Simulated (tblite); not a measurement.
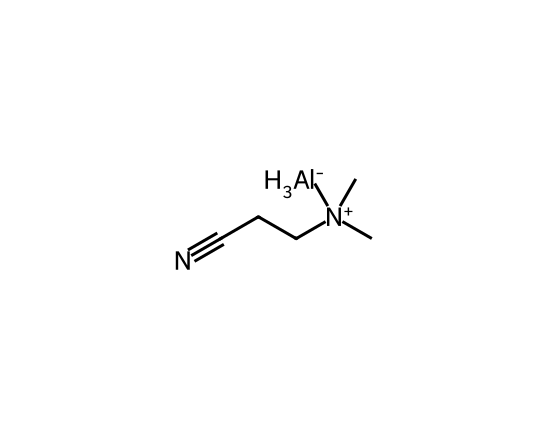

The picture comes from a calculation with tblite.

2D structure.

Give its SMILES.

C[N+](C)([AlH3-])CCC#N

Give the formula, hydrogens included.

C5H13AlN2.

An optimisation with GFN2-xTB gave a structure of which point group?

C1. Other conformers may differ.

Timing: the GFN2-xTB harmonic vibrations run behind this (21 atoms in its input) took 1.5 s of wall time on one thread of Arm Neoverse N1, with a peak memory of 0.18 GiB. The host was shared with other jobs, which can slow a run.
